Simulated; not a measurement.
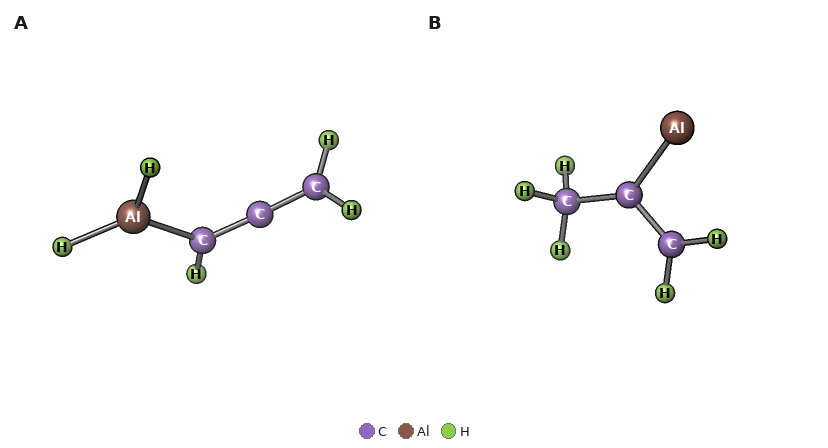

2 stationary structures of one formula. Geometries: PBE0-D4/def2-TZVP. Electronic energies: PBE0-D4/def2-TZVP, without zero-point energy. No frequency run is at hand to confirm each as a minimum. Each is one conformer, not always the lowest.

Rank them by energy, lowest first.

B is lowest; A lies 54.4 kJ/mol above it.

Of two timed runs behind this (inputs of 9 atoms), the shorter took 40 s of wall time and the longer 2.5 min, on 2 threads of Arm Neoverse V1. The hosts were shared, and the program was a development build.
